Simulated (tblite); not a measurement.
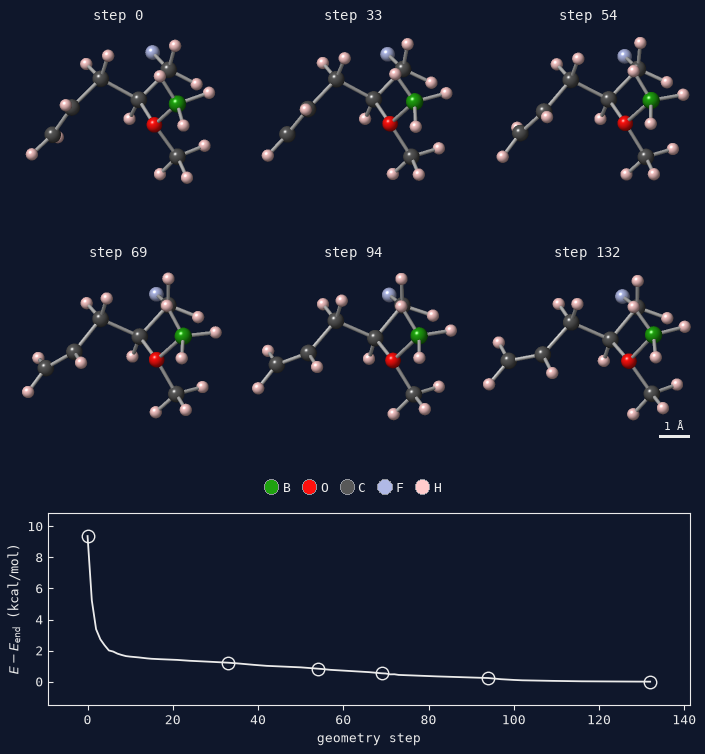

Frames of a relaxation of C6H14BFO, marked on the history of the run. A ball-and-stick model, seen at a tilt.

Computed with tblite 0.8.0, GFN2-xTB geometry optimisation, gas phase. 

> What happens along the run?

The energy falls by 9.37 kcal/mol in 132 geometry steps. The atom that moves furthest after the best rigid fit is an H atom (1.46 Å). Largest moves by element: H 1.46 Å, C 0.61 Å, B 0.30 Å, F 0.26 Å, O 0.15 Å. Among the contacts that change: B–O 1.493 → 1.666 Å, C–H 1.128 → 1.101 Å, C–H 1.116 → 1.092 Å, C–O 1.439 → 1.415 Å. Among the angles between lasting bonds that change: O–B–H 110.4° → 102.6°, H–B–H 106.8° → 113.2°, H–B–H 107.6° → 113.8°. Among other motions, groups turn about C–C by about 45°. Cost: 1.8 s on 1 thread of Arm Neoverse N1, with other jobs on the host. From step 0 to 33: an H atom moves most (0.23 Å), energy −8.15 kcal/mol. From step 33 to 54: H atoms move most (0.33 Å), energy −0.38 kcal/mol. From step 54 to 69: an H atom moves most (0.38 Å), energy −0.30 kcal/mol. From step 69 to 94: an H atom moves most (0.29 Å), energy −0.31 kcal/mol. From step 94 to 132: an H atom moves most (0.32 Å), energy −0.23 kcal/mol.

| step | E − E(0), kcal/mol |
| --- | --- |
| 0 | 0.00 |
| 1 | -4.14 |
| 2 | -5.99 |
| 3 | -6.65 |
| 4 | -7.03 |
| 5 | -7.36 |
| 6 | -7.43 |
| 7 | -7.57 |
| 8 | -7.65 |
| 9 | -7.73 |
| 10 | -7.76 |
| 16 | -7.92 |
| 23 | -8.01 |
| 29 | -8.10 |
| 36 | -8.22 |
| 42 | -8.36 |
| 49 | -8.44 |
| 55 | -8.56 |
| 61 | -8.68 |
| 68 | -8.81 |
| 74 | -8.95 |
| 81 | -9.02 |
| 87 | -9.07 |
| 93 | -9.13 |
| 100 | -9.26 |
| 106 | -9.31 |
| 113 | -9.34 |
| 119 | -9.35 |
| 126 | -9.37 |
| 132 | -9.37 |
